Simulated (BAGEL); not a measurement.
# BCl2 (SMILES Cl[B]Cl): UHF/ANO-RCC-MB (DKH2, density fitting with svp-jkfit)

Aim: the vertical ionisation energy of BCl2 at UHF/ANO-RCC-MB (DKH2, density fitting with svp-jkfit), from 2 runs. 

The calculation is run with BAGEL 1.2.2.

4 further runs of the same task are left out: 4 set aside as unsound or not needed.

## 1. Starting point

The species is BCl2 (3 atoms), meant as a doublet with charge 0. SMILES: `Cl[B]Cl`. Geometry: relaxed at PBE0-D4/def2-TZVP.

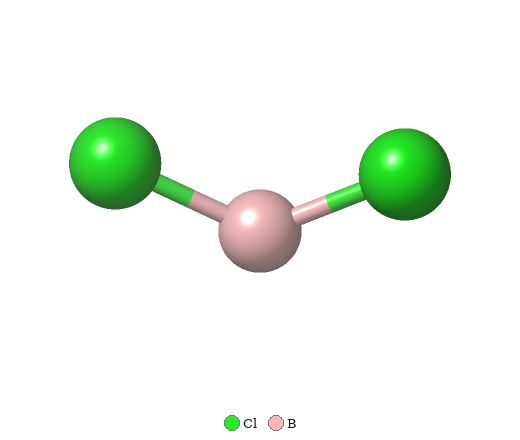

The structure, seen from a chosen angle (chlorine green, boron pink).

## 2. The energy at UHF/ANO-RCC-MB (DKH2, density fitting with svp-jkfit)

Contents of input.json:

```json
{ "bagel" : [

{
  "title" : "molecule",
  "basis" : "ano-rcc-mb.json",
  "df_basis" : "svp-jkfit",
  "angstrom" : "false",
  "dkh" : "true",
  "geometry" : [
    { "atom" : "Cl", "xyz" : [  0.70203326, -2.88296618,  0.05669178 ] },
    { "atom" : "B", "xyz" : [ -0.87664395, -0.09505322, -0.48547064 ] },
    { "atom" : "Cl", "xyz" : [  0.15401268,  2.85556515,  0.40383447 ] }
  ]
},
{ "title" : "uhf", "nopen" : 1 },
{ "title" : "print", "file" : "orbitals.molden", "orbitals" : "true" }

]}
```

The basis set ANO-RCC-MB is read from a file made from the Basis Set Exchange's data (not shown).

Started as:

```bash
BAGEL_NUM_THREADS=1 BAGEL input.json > input.out
```

The log of the run:

```text
* using 1 threads per process

  ===============================================================
  ===============================================================

  *** Geometry ***

  { "atom" : "Cl", "xyz" : [      0.702033,     -2.882966,      0.056692 ] },
  { "atom" : "B", "xyz" : [     -0.876644,     -0.095053,     -0.485471 ] },
  { "atom" : "Cl", "xyz" : [      0.154013,      2.855565,      0.403834 ] },

  Number of auxiliary basis functions:      331

  Since a DF basis is specified, we compute 2- and 3-index integrals:
    o Being stored without compression. Storage requirement is 0.001 GB

  Number of basis functions:       23
  Number of electrons      :       39

    * METHOD: MOLECULE                             0.09

  *** Open-shell HF ***

  === Nuclear Repulsion ===
   102.3590783802

      * DIIS with orbital gradients will be used.

  === UHF iteration (ano-rcc-mb.json) ===
      0       -946.36550120          0.02449980           0.01
      1       -946.41532299          0.00640657           0.01
      2       -946.42111196          0.00242924           0.02
      3       -946.42238951          0.00111097           0.02
      4       -946.42292507          0.00012176           0.02
      5       -946.42296226          0.00003748           0.01
      6       -946.42296704          0.00000876           0.01
      7       -946.42296784          0.00000477           0.01
      8       -946.42296797          0.00000078           0.02
      9       -946.42296797          0.00000051           0.02
     10       -946.42296797          0.00000015           0.02
     11       -946.42296797          0.00000005           0.02
     12       -946.42296797          0.00000001           0.02
    * SCF iteration converged.

    * S^2 (UHF) is 0.7536

    * Permanent dipole moment:
           (    0.175082,     0.010988,     0.096057) a.u.

    * METHOD: UHF                                  0.33

    * METHOD: PRINT                                0.00

  ===============================================================
```

Run time: 0.62 s. Hardware: 1 thread of Intel Xeon Platinum 8375C at 2.90GHz (Ice Lake), shared host.

## 3. The singlet cation at the same level

Contents of input.json:

```json
{ "bagel": [

{
  "title": "molecule",
  "basis": "ano-rcc-mb.json",
  "df_basis": "svp-jkfit",
  "angstrom": false,
  "dkh": true,
  "geometry": [
    { "atom": "Cl", "xyz": [  0.70203326, -2.88296618,  0.05669178 ] },
    { "atom": "B", "xyz": [ -0.87664395, -0.09505322, -0.48547064 ] },
    { "atom": "Cl", "xyz": [  0.15401268,  2.85556515,  0.40383447 ] }
  ]
},
{ "title": "hf", "charge": 1 },
{ "title": "print", "file": "orbitals.molden", "orbitals": true }

]}
```

The basis set ANO-RCC-MB is read from a file made from the Basis Set Exchange's data (not shown).

Started as:

```bash
BAGEL_NUM_THREADS=1 BAGEL input.json > input.out
```

The log of the run:

```text
* using 1 threads per process

  ===============================================================
  ===============================================================

  *** Geometry ***

  { "atom" : "Cl", "xyz" : [      0.702033,     -2.882966,      0.056692 ] },
  { "atom" : "B", "xyz" : [     -0.876644,     -0.095053,     -0.485471 ] },
  { "atom" : "Cl", "xyz" : [      0.154013,      2.855565,      0.403834 ] },

  Number of auxiliary basis functions:      331

  Since a DF basis is specified, we compute 2- and 3-index integrals:
    o Being stored without compression. Storage requirement is 0.001 GB

  Number of basis functions:       23
  Number of electrons      :       39

    * METHOD: MOLECULE                             0.09

  *** RHF ***

  === Nuclear Repulsion ===
   102.3590783802

      * DIIS with orbital gradients will be used.

  === RHF iteration (ano-rcc-mb.json) ===
      0       -945.91825933          0.02109733           0.01
      1       -946.01202735          0.01155730           0.01
      2       -946.03531985          0.00112793           0.01
      3       -946.03578375          0.00013146           0.01
      4       -946.03578981          0.00003494           0.01
      5       -946.03579028          0.00000836           0.01
      6       -946.03579031          0.00000104           0.01
      7       -946.03579031          0.00000016           0.01
      8       -946.03579031          0.00000007           0.01
      9       -946.03579031          0.00000002           0.01
     10       -946.03579031          0.00000001           0.01
    * SCF iteration converged.

    * Permanent dipole moment:
           (    0.938745,     0.058573,     0.514995) a.u.

    * METHOD: HF                                   0.17

    * METHOD: PRINT                                0.00

  ===============================================================
```

It took 0.44 s on 1 thread of Intel Xeon Platinum 8375C at 2.90GHz (Ice Lake), shared host.

## 4. Summary of results

Level: UHF/ANO-RCC-MB (DKH2, density fitting with svp-jkfit).

```
                                          quantity          value
                        doublet BCl2: total energy  -946.42297 Eh
                       doublet BCl2: dipole moment         0.51 D
                                doublet BCl2: ⟨S²⟩          0.754
                      singlet cation: total energy  -946.03579 Eh
                       singlet cation: HOMO energy      -21.34 eV
                       singlet cation: LUMO energy       -9.62 eV
                     singlet cation: HOMO–LUMO gap       11.72 eV
vertical ionisation energy (to the singlet cation)      10.536 eV
```

In words: The vertical ionisation energy comes to 10.54 eV (243 kcal/mol). Only the singlet of the ionised species was computed; a triplet could lie lower. In a minimal basis such a difference can be off by several eV, whatever the method.
